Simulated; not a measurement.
```xyz
8

H    -0.1747    0.0891   -1.4339
O     0.1739   -0.7125   -0.9893
C     0.2075   -0.4692    0.2960
O     0.6691   -1.5108    0.9617
O    -0.1356    0.5717    0.8336
H    -0.6165    1.5374   -0.3232
F    -0.7937    1.7661   -1.2422
H     0.6700   -1.2718    1.8972
```

The reactant side of a reaction path; geometry: PBE0-D4/def2-TZVP.

The calculation used RKS PBE0-D4/def2-TZVPP.

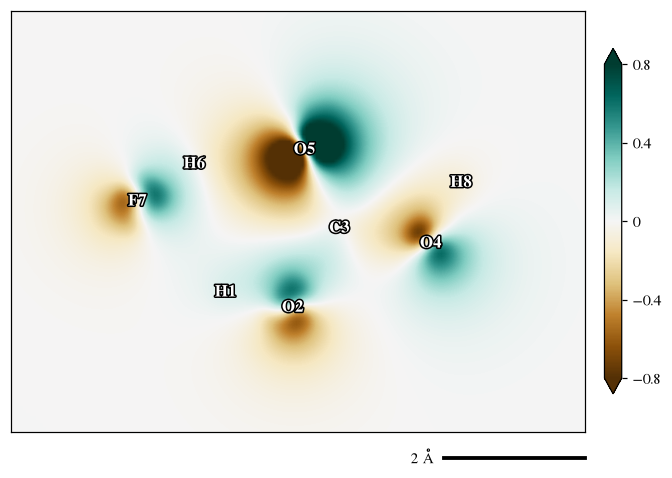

CH2O3···HF. The HOMO on the molecular plane (values in Å⁻³ᐟ²; the overall sign is arbitrary).

**What is the character of this orbital?**

By Hirshfeld shares it lies mainly on O5 (about 65 %), O4 (about 10 %), O2 (about 10 %), C3 (about 5 %) and F7 (about 5 %); it is symmetric in the molecular plane (an in-plane orbital: σ, lone-pair or in-plane π type). Its energy is −9.61 eV.

Timing: the PBE0-D4/def2-TZVPP run behind this (8 atoms in its input) took 1.2 s of wall time on 4 threads of Arm Neoverse V2. The host was shared, so the time is rough. The program was a development build.
